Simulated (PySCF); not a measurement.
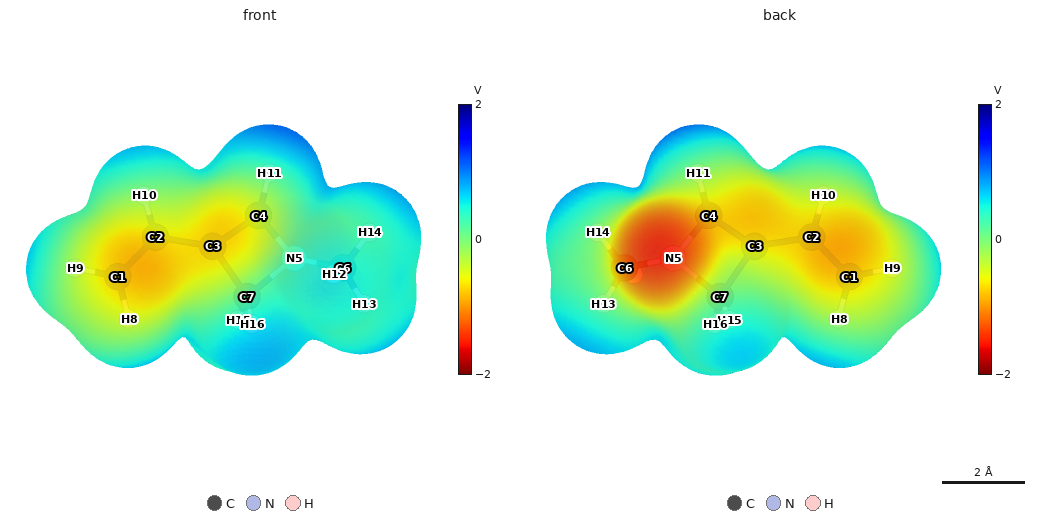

Figure 1: C₆H₉N (SMILES C=CC1=CN(C)C1). The molecular electrostatic potential painted on the density surface at 0.002 e/bohr³, seen from the front and from behind; the colour scale runs from red (negative) to blue (positive).

Geometry: GFN2-xTB, coordinate held.

Theory: PBE0/pcSseg-1, SCF density, gas phase, non-relativistic (PySCF 2.14.0).

```xyz
16

C     2.9111    0.2997   -0.5040
C     2.0091   -0.6210   -0.1641
C     0.5985   -0.4263   -0.2407
C    -0.5138   -1.1597   -0.0223
N    -1.4265   -0.2158   -0.5372
C    -2.5279    0.2032    0.3009
C    -0.2790    0.7197   -0.6894
H     2.6146    1.2640   -0.8815
H     3.9680    0.1182   -0.4196
H     2.3254   -1.5859    0.2134
H    -0.7536   -2.1450    0.3329
H    -2.1955    0.5901    1.2730
H    -3.0939    0.9802   -0.2141
H    -3.1820   -0.6518    0.4715
H    -0.1570    1.0698   -1.7142
H    -0.3197    1.5664   -0.0047
```

**Where is the surface potential most negative and most positive?**

The most negative region (about −1.5 V) lies over N5, the most positive (about +1.0 V) over H11. N5 is a likely acceptor of a hydrogen bond.

Run time: the PBE0/pcSseg-1 NMR shielding run behind this (16 atoms in its input) took 24 s on one thread of Arm Neoverse V1, with a peak memory of 0.73 GiB. The host was shared, so the time is rough.
